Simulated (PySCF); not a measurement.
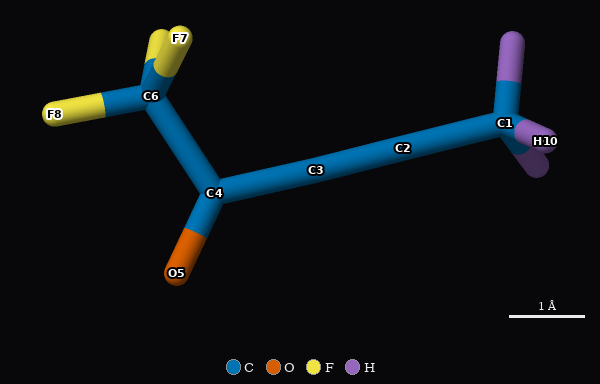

The structure (stick view, seen at a tilt; atoms are numbered from 1 in the order of the input). Bond lengths as drawn: C–C 1.21 to 1.56 Å, C–F 1.33 to 1.34 Å, C–H 1.09 Å and C–O 1.20 Å.

## Run report: C₅H₃F₃O, NMR shielding calculation

- system: C₅H₃F₃O, SMILES CC#CC(=O)C(F)(F)F
- method: GIAO X3LYP/6-311G** NMR shielding, non-relativistic, gas phase (PySCF 2.14.0)

The geometry comes from this level: GFN2-xTB. Figures and captions count atoms from 1; the log counts them from 0 in places.

## What the program printed
```
coarse grid: 11640 points
cycle   1  E = -566.6639834650  dE =  1.688e+00  |g| = 1.286e+00  |ddm| = 3.640e+00
cycle   2  E = -565.6302684803  dE =  1.034e+00  |g| = 2.731e+00  |ddm| = 8.164e+00
cycle   3  E = -566.9272851379  dE = -1.297e+00  |g| = 3.719e-01  |ddm| = 6.231e+00
cycle   4  E = -566.9487533767  dE = -2.147e-02  |g| = 1.904e-01  |ddm| = 6.119e-01
cycle   5  E = -566.9548257094  dE = -6.072e-03  |g| = 3.587e-02  |ddm| = 2.343e-01
cycle   6  E = -566.9550084543  dE = -1.827e-04  |g| = 2.139e-02  |ddm| = 4.620e-02
cycle   7  E = -566.9551136866  dE = -1.052e-04  |g| = 5.694e-03  |ddm| = 2.341e-02
cycle   8  E = -566.9551202646  dE = -6.578e-06  |g| = 1.365e-03  |ddm| = 6.677e-03
final grid: 118176 points
cycle   9  E = -566.9749292088  dE = -3.005e-05  |g| = 8.770e-03  |ddm| = 5.363e-02
cycle  10  E = -566.9748943375  dE =  3.487e-05  |g| = 1.588e-02  |ddm| = 3.103e-02
cycle  11  E = -566.9749414927  dE = -4.716e-05  |g| = 3.015e-03  |ddm| = 2.705e-02
cycle  12  E = -566.9749432418  dE = -1.749e-06  |g| = 3.703e-04  |ddm| = 4.933e-03
cycle  13  E = -566.9749432519  dE = -1.009e-08  |g| = 2.306e-04  |ddm| = 6.679e-04
cycle  14  E = -566.9749432629  dE = -1.096e-08  |g| = 9.304e-05  |ddm| = 2.194e-04
cycle  15  E = -566.9749432648  dE = -1.918e-09  |g| = 1.083e-05  |ddm| = 7.889e-05
cycle  16  E = -566.9749432648  dE = -2.194e-11  |g| = 2.962e-06  |ddm| = 1.801e-05
```

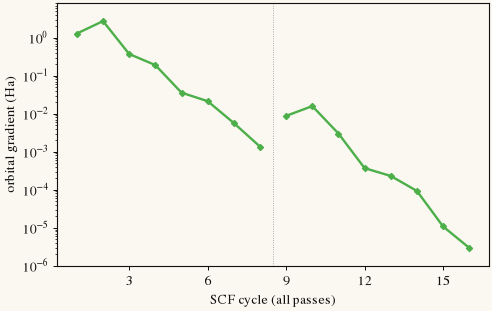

Convergence of the self-consistent field: orbital gradient against the SCF cycle. The dotted line marks the change from a coarse to the final integration grid. The first 8 cycles use a coarse grid, the final grid takes over at cycle 9, and the field converges after 16 cycles in all.

```
converged SCF energy = -566.9749432648

GIAO shielding tensors (ppm)
atom      isotropic    diamagn.    paramagn.     s11        s22        s33       span
  0 C      181.269     242.843     -61.575    173.210    174.963    195.634     22.424
  1 C       76.088     273.643    -197.555      1.681     16.090    210.493    208.812
  2 C      105.636     275.489    -169.853     23.232     25.041    268.636    245.404
  3 C       15.590     244.567    -228.977    -80.585     39.558     87.797    168.381
  4 O     -326.464     390.380    -716.843   -892.867   -467.773    381.249   1274.116
  5 C       60.778     252.004    -191.226     46.846     55.767     79.721     32.875
  6 F      253.254     474.173    -220.918    172.400    249.982    337.381    164.982
  7 F      275.184     462.865    -187.681    194.200    281.489    349.864    155.664
  8 F      253.456     474.458    -221.002    172.643    250.110    337.614    164.971
  9 H       29.892      27.903       1.989     25.429     28.095     36.154     10.725
 10 H       29.890      27.828       2.062     25.306     28.108     36.257     10.951
 11 H       29.938      28.944       0.995     24.998     28.697     36.121     11.123
```

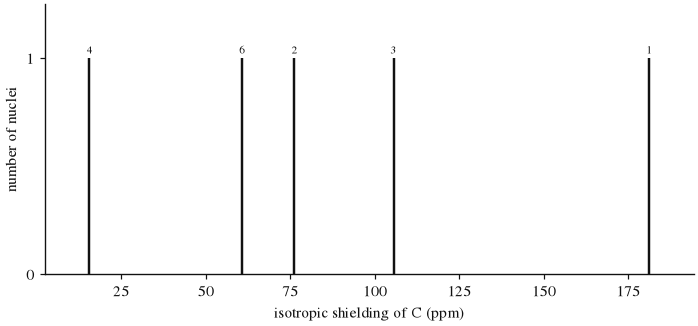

Isotropic shieldings of the carbon nuclei in this fixed geometry, labelled by atom number; shielding grows to the right, so chemical shift grows to the left. The least shielded is C4 (15.6 ppm), the most shielded C1 (181.3 ppm).

This output came from the following input.

## Input
```
{"job": {"kind": "nmr", "xc": "X3LYP", "basis": "6-311G**", "pop": true}, "charge": 0, "multiplicity": 1}
C     -2.572491    -0.305606    -0.215923
C     -1.182557     0.001731    -0.374765
C     -0.012256     0.263632    -0.514086
C      1.366661     0.560053    -0.641130
O      1.932426     1.068312    -1.568124
C      2.143915     0.128797     0.646815
F      1.668455     0.763393     1.731091
F      3.446306     0.387288     0.569103
F      2.004459    -1.187062     0.877693
H     -3.138317     0.621297    -0.123574
H     -2.930833    -0.848250    -1.090133
H     -2.724571    -0.910140     0.677008
```

The first line tells a small driver script what to run in PySCF; the rest is the geometry in Å.

Launch command:
```bash
OMP_NUM_THREADS=1 python <driver script> task.json out
```

## Key numbers

```tsv
quantity	value
outcome	converged
total energy	−566.974943 hartree
HOMO	−8.26 eV
LUMO	−2.44 eV
dipole moment	4.60 D
isotropic shielding, C	15.6 to 181.3 ppm
isotropic shielding, O	−326.5 ppm
isotropic shielding, F	253.3 to 275.2 ppm
isotropic shielding, H	29.9 ppm
hardware	1 CPU thread, shared host
wall time	16 s
peak memory	1.2 GiB
```

## Remarks

Settings chosen away from the usual ones: X3LYP/6-311G**.
